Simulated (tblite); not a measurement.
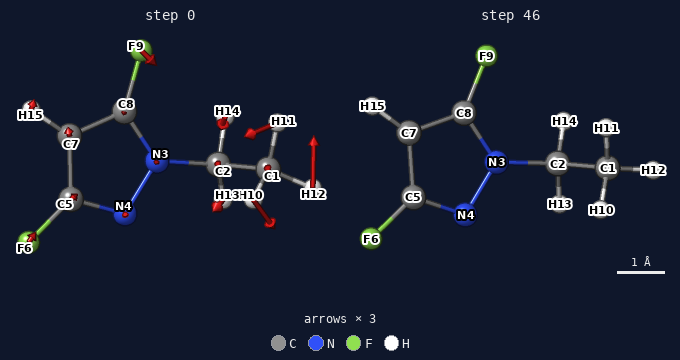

The structure of C$_{5}$H$_{6}$F$_{2}$N$_{2}$ before (left) and after (right) a relaxation, at one scale. The red arrows give the displacements, magnified 3 times.

The picture is a ball-and-stick view, seen at a tilt.

Computed with tblite 0.8.0, GFN2-xTB geometry optimisation, gas phase. 

What changed between the two?

The largest move after the best rigid fit is that of H12, 0.39 Å. Largest moves by element: H 0.39 Å, F 0.17 Å, C 0.07 Å, N 0.04 Å. Near-neighbour distances that change, for instance: C1–H10 1.124 → 1.087 Å, C5–C7 1.368 → 1.403 Å, C8–F9 1.365 → 1.330 Å, C2–H14 1.128 → 1.093 Å. Among the angles between lasting bonds that change: N3–C2–H13 115.0° → 106.8°, C5–C7–C8 108.9° → 101.8°, C1–C2–H14 103.6° → 110.6°. Among other motions, torsion angles change about C1–C2 by about 25°. Over 46 geometry steps the energy falls by 0.541 eV. Cost: 0.2 s on 1 thread of Arm Neoverse V2, on a shared host.
